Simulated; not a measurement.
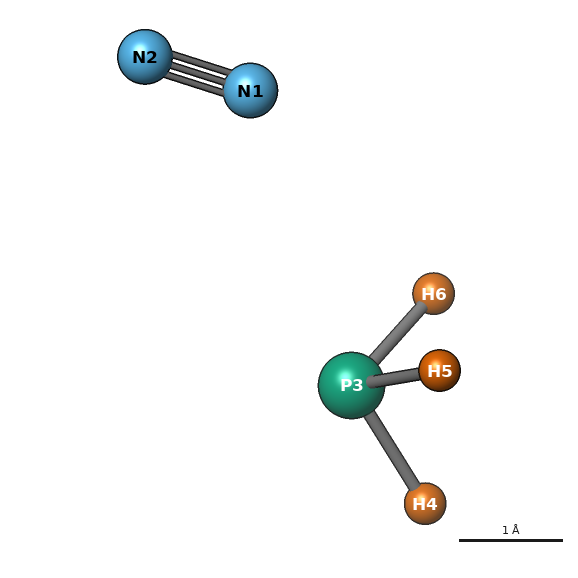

Atoms carry their numbers in the input. Computed geometry: PBE-D4/def2-SVP optimisation. No frequency run is at hand to confirm it as a minimum.

**How are the neighbours of atom 3 arranged?**

P3 has 3 neighbours (H4 at 1.44, H5 at 1.44, H6 at 1.44 Å); the arrangement is trigonal pyramidal.

Timing: the calculation behind this (6 atoms in its input) took 5 s of wall time on 2 threads of Arm Neoverse V1. The host was shared, and the program was a development build.
